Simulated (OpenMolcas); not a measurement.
**OH (SMILES [OH]): a chain of runs**

Aim: a series of 9 runs (ROHF/pcseg-0, CASSCF(7,5)/pcseg-0, CASPT2(7,5)/pcseg-0, CASPT2[IPEA 0](7,5)/pcseg-0, SC-NEVPT2(7,5)/pcseg-0, PC-NEVPT2(7,5)/pcseg-0, MC-PDFT[tPBE](7,5)/pcseg-0, MRCI(7,5)/pcseg-0, and more) of OH. 

The results are computed with OpenMolcas 26.06.

**1. The structure to begin with**

The species is OH (2 atoms), meant as a doublet with charge 0. SMILES: `[OH]`. The O1–H2 distance was set to 1.686 Å, away from the relaxed value.

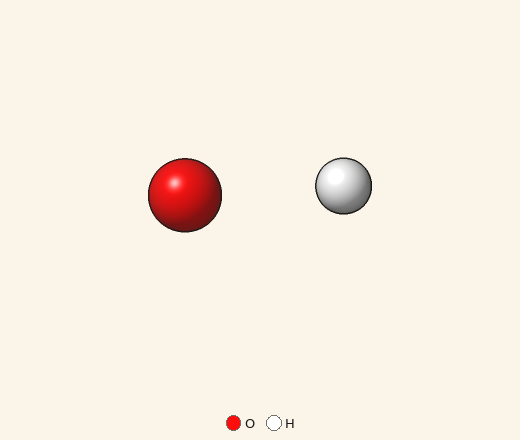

Viewed from a chosen angle; oxygen red, hydrogen white.

**2. A single-point energy at ROHF/pcseg-0 (run 1)**

Contents of geom.xyz:

```xyz
2

O      1.029389    -0.329564     0.531057
H     -0.411770     0.131830    -0.212430
```

Contents of step1.input:

```
&GATEWAY
 BasLib
 $CurrDir
 Coord
 geom.xyz
 Basis
 pcseg-0
 Group
 NoSym

&SEWARD

&SCF
 UHF
 Spin
 2
 PrOrbitals
 1 1

&RASSCF
 FileOrb
 $Project.UnaOrb
 Spin
 2
 Nactel
 1 0 0
 Inactive
 4
 Ras2
 1
 OutOrbitals
 Canonical
 OrbListing
 Nothing
```

The basis set pcseg-0 is read from a file made from the Basis Set Exchange's data (not shown).

Launch:

```
$ export MOLCAS_MEM=1860
$ pymolcas step1.input > step1.log
```

The log of the run:

```text
--- Start Module: gateway ---
[...]
--- Stop Module: gateway /rc=_RC_ALL_IS_WELL_ ---
[...]
      Basis functions           11
[...]
--- Start Module: scf ---
[...]
       Convergence after  24 Iterations
[...]
::    Total SCF energy                                -75.0515637446
[...]
      Total spin, S                                     0.7939599640
[...]
--- Stop Module: scf /rc=_RC_ALL_IS_WELL_ ---
--- Start Module: rasscf ---
[...]
      Number of active orbitals                  1
[...]
      Spin quantum number                      0.5
[...]
      Active orbitals                            1
[...]
      Number of CSFs                             1
[...]
      Number of root(s) required                 1
[...]
      Convergence after  9 iterations
[...]
      printout of CI-coefficients larger than  0.05 for root  1
      energy=     -75.026112
      conf/sym  1     Coeff  Weight
             1  u   1.00000 1.00000
      Natural orbitals and occupation numbers for root  1
      sym 1:   1.000000
      ************************************************************************************************************************
      *                                                    Final results                                                     *
[...]
::    RASSCF root number  1 Total energy:    -75.02611222
[...]
      Total electronic charge=    9.000000
      Total            charge=   -0.000000
[...]
      Dipole Moment (debye):
      Origin of the operator (angstrom)=    0.9440   -0.3022    0.4870
                   X= -1.5886E+00               Y=  5.0859E-01               Z= -8.1954E-01           Total=  1.8585E+00
      Quadrupole Moment (debye*angstrom):
[...]
--- Stop Module: rasscf /rc=_RC_ALL_IS_WELL_ ---
[...]
```

Run time: 2 s. Hardware: 1 thread of Intel Xeon 6975P-C (Granite Rapids), shared host; peak memory 0.37 GiB.

**3. The energy at CASSCF(7,5)/pcseg-0 (run 2)**

geom.xyz is that of step 2.

Contents of step2.inp:

```
&GATEWAY
 BASLIB = $CurrDir
 COORD = geom.xyz
 BASIS = pcseg-0
 GROUP = NoSym

&SEWARD

&RASSCF
 FILEORB = $CurrDir/step1.RasOrb
 SPIN = 2
 NACTEL = 7 0 0
 INACTIVE = 1
 RAS2 = 5
 ORBLISTING = Nothing
```

The basis set pcseg-0 is read from a file made from the Basis Set Exchange's data (not shown).

Launch:

```
$ export MOLCAS_MEM=1860
$ pymolcas step2.inp > step2.log
```

The log of the run:

```text
--- Start Module: gateway ---
[...]
--- Stop Module: gateway /rc=_RC_ALL_IS_WELL_ ---
--- Start Module: seward ---
[...]
      Basis functions           11
--- Stop Module: seward /rc=_RC_ALL_IS_WELL_ ---
--- Start Module: rasscf ---
[...]
      Number of active orbitals                  5
[...]
      Spin quantum number                      0.5
[...]
      Active orbitals                            5
[...]
      Number of CSFs                            40
[...]
      Number of root(s) required                 1
[...]
      Convergence after  8 iterations
[...]
      printout of CI-coefficients larger than  0.05 for root  1
      energy=     -75.110175
      conf/sym  11111     Coeff  Weight
             1  222u0  -0.91271 0.83304
             4  22udu  -0.18227 0.03322
             5  22uud  -0.10519 0.01107
            16  220u2  -0.34949 0.12215
      Natural orbitals and occupation numbers for root  1
      sym 1:   1.999331   1.999677   1.711398   1.000000   0.289594
      ************************************************************************************************************************
      *                                                    Final results                                                     *
[...]
::    RASSCF root number  1 Total energy:    -75.11017494
[...]
      Total electronic charge=    9.000000
      Total            charge=   -0.000000
[...]
      Dipole Moment (debye):
      Origin of the operator (angstrom)=    0.9440   -0.3022    0.4870
                   X= -6.3846E-01               Y=  2.0441E-01               Z= -3.2938E-01           Total=  7.4693E-01
      Quadrupole Moment (debye*angstrom):
[...]
--- Stop Module: rasscf /rc=_RC_ALL_IS_WELL_ ---
[...]
```

Wall time 1.7 s (1 thread of Intel Xeon 6975P-C (Granite Rapids), shared host); peak memory 0.37 GiB.

Runs 3 to 5 aren't shown in full; the table further down has their settings and results.

**4. The energy at PC-NEVPT2(7,5)/pcseg-0 (run 6)**

geom.xyz is that of step 3.

Contents of step6.input:

```
>>> EXPORT MOLCAS_PRINT=2
&GATEWAY
BASLIB=$CurrDir
COORD=geom.xyz
BASIS=pcseg-0
GROUP=NoSym
&SEWARD
&RASSCF
FILEORB=$CurrDir/step2.RasOrb
SPIN=2
NACTEL=7 0 0
INACTIVE=1
RAS2=5
ORBLISTING=Nothing
&CASPT2
PC-NEVPT2
FROZEN=1
```

The basis set pcseg-0 is read from a file made from the Basis Set Exchange's data (not shown).

Launch:

```
$ export MOLCAS_MEM=1860
$ pymolcas step6.input > step6.log
```

The log of the run:

```text
--- Start Module: gateway ---
[...]
--- Stop Module: gateway /rc=_RC_ALL_IS_WELL_ ---
[...]
      Basis functions           11
[...]
--- Start Module: rasscf ---
[...]
      Number of active orbitals                  5
[...]
      Spin quantum number                      0.5
[...]
      Active orbitals                            5
[...]
      Number of CSFs                            40
[...]
      Number of root(s) required                 1
[...]
      Convergence after  4 iterations
[...]
      printout of CI-coefficients larger than  0.05 for root  1
      energy=     -75.110175
      conf/sym  11111     Coeff  Weight
             1  222u0  -0.91271 0.83304
             4  22udu  -0.18227 0.03322
             5  22uud  -0.10519 0.01107
            16  220u2  -0.34949 0.12215
      Natural orbitals and occupation numbers for root  1
      sym 1:   1.999331   1.999677   1.711398   1.000000   0.289594
      ************************************************************************************************************************
      *                                                    Final results                                                     *
[...]
::    RASSCF root number  1 Total energy:    -75.11017494
[...]
      Total electronic charge=    9.000000
      Total            charge=   -0.000000
[...]
      Dipole Moment (debye):
      Origin of the operator (angstrom)=    0.9440   -0.3022    0.4870
                   X= -6.3846E-01               Y=  2.0441E-01               Z= -3.2938E-01           Total=  7.4693E-01
      Quadrupole Moment (debye*angstrom):
[...]
--- Stop Module: rasscf /rc=_RC_ALL_IS_WELL_ ---
--- Start Module: caspt2 ---
[...]
 ###    WARNING: User changed nr of frozen orbitals.                         ###
 ###############################################################################
[...]
      E2 (Variational):          -0.0544795721
[...]
      E2 (Variational):          -0.0538968378
      Total energy:             -75.1640717808
[...]
      Reference weight:           0.98842
[...]
::    PC-NEVPT2 Root  1     Total energy:    -75.16465452
[...]
--- Stop Module: caspt2 /rc=_RC_ALL_IS_WELL_ ---
[...]
```

Run time: 1.8 s. Hardware: 1 thread of Intel Xeon 6975P-C (Granite Rapids), shared host; peak memory 0.37 GiB.

Runs 7 to 8 aren't shown in full; the table further down has their settings and results.

**5. A single-point energy at MRACPF(7,5)/pcseg-0 (run 9)**

geom.xyz is that of step 4.

Contents of step9.input:

```
* HO MR-ACPF
&GATEWAY
BASLIB=$CurrDir
COORD=geom.xyz
BASIS=pcseg-0
GROUP=NoSym
&SEWARD
&RASSCF
FILEORB=$CurrDir/step2.RasOrb
SPIN=2
NACTEL=7 0 0
INACTIVE=1
RAS2=5
ORBLISTING=Nothing
&MOTRA
LUMORB
FROZEN=1
&GUGA
ELECTRONS=7
SPIN=2
INACTIVE=0
ACTIVE=5
CIALL=1
&MRCI
ACPF
```

The basis set pcseg-0 is read from a file made from the Basis Set Exchange's data (not shown).

Launch:

```
$ export MOLCAS_MEM=1860
$ pymolcas step9.input > step9.log
```

The log of the run:

```text
--- Start Module: gateway ---
[...]
--- Stop Module: gateway /rc=_RC_ALL_IS_WELL_ ---
[...]
      Basis functions           11
[...]
      Number of active orbitals                  5
[...]
      Spin quantum number                      0.5
[...]
      Active orbitals                            5
[...]
      Number of CSFs                            40
[...]
      Number of root(s) required                 1
[...]
      Convergence after  4 iterations
[...]
      printout of CI-coefficients larger than  0.05 for root  1
      energy=     -75.110175
      conf/sym  11111     Coeff  Weight
             1  222u0  -0.91271 0.83304
             4  22udu  -0.18227 0.03322
             5  22uud  -0.10519 0.01107
            16  220u2  -0.34949 0.12215
      Natural orbitals and occupation numbers for root  1
      sym 1:   1.999331   1.999677   1.711398   1.000000   0.289594
      ************************************************************************************************************************
      *                                                    Final results                                                     *
[...]
::    RASSCF root number  1 Total energy:    -75.11017494
[...]
      Dipole Moment (debye):
      Origin of the operator (angstrom)=    0.9440   -0.3022    0.4870
                   X= -6.3846E-01               Y=  2.0441E-01               Z= -3.2938E-01           Total=  7.4693E-01
      Quadrupole Moment (debye*angstrom):
[...]
      *** WARNING: Default frozen orbitals is overwritten by user input.
      *** Default values:   1
[...]
--- Start Module: guga ---
[...]
--- Stop Module: guga /rc=_RC_ALL_IS_WELL_ ---
--- Start Module: mrci ---
[...]
       USE THE DEFAULT ACPF G-VALUE GFAC=  0.28571428571428570
[...]
    MR ACPF CALCULATION.
[...]
            REFERENCE CI ENERGY:   -75.11017494
[...]
        ACPF CORRELATION ENERGY:    -0.06821506
                    ACPF ENERGY:   -75.17839001
[...]
      Total electronic charge=    9.000000
      Total            charge=   -0.000000
[...]
  ACPF State   1     Total energy:    -75.17839001
[...]
--- Stop Module: mrci /rc=_RC_ALL_IS_WELL_ ---
[...]
```

Run time: 1.6 s. Hardware: 1 thread of Intel Xeon 6975P-C (Granite Rapids), shared host; peak memory 0.37 GiB.

**6. Overview of the runs**

| run | level | active rule | inactive | energy (Eh) | dipole moment (D) of the reference | wall time |
| --- | --- | --- | --- | --- | --- | --- |
| 1 | ROHF/pcseg-0 | – | – | -75.026112 | 1.86 | 2 s |
| 2 | CASSCF(7,5)/pcseg-0 | full valence | 1 | -75.110175 | 0.75 | 1.7 s |
| 3 | CASPT2(7,5)/pcseg-0 | full valence | 1 | -75.172600 | 0.75 | 1.9 s |
| 4 | CASPT2[IPEA 0](7,5)/pcseg-0 | full valence | 1 | -75.173944 | 0.75 | 1.9 s |
| 5 | SC-NEVPT2(7,5)/pcseg-0 | full valence | 1 | -75.164072 | 0.75 | 1.7 s |
| 6 | PC-NEVPT2(7,5)/pcseg-0 | full valence | 1 | -75.164655 | 0.75 | 1.8 s |
| 7 | MC-PDFT[tPBE](7,5)/pcseg-0 | full valence | 1 | -75.323826 | 0.75 | 1.6 s |
| 8 | MRCI(7,5)/pcseg-0 | full valence | 1 | -75.177501 | 0.75 | 1.4 s |
| 9 | MRACPF(7,5)/pcseg-0 | full valence | 1 | -75.178390 | 0.75 | 1.6 s |

**7. Summary of results**

| quantity | value |
| --- | --- |
| run 9, MRACPF(7,5)/pcseg-0: total energy | -75.17839 Eh |
| run 9, MRACPF(7,5)/pcseg-0: dipole moment (CASSCF density) | 0.75 D |

**Reading.** Below the ROHF energy at the same shape and in the same basis (pcseg-0): CASSCF(7,5) -84.1 mEh; CASPT2(7,5) -146.5 mEh; CASPT2[IPEA 0](7,5) -147.8 mEh; SC-NEVPT2(7,5) -138.0 mEh; PC-NEVPT2(7,5) -138.5 mEh; MRCI(7,5) -151.4 mEh. Active-space methods hold only the correlation inside their space unless a perturbation or CI step follows. All runs together took 16 s, the longest 2 s.
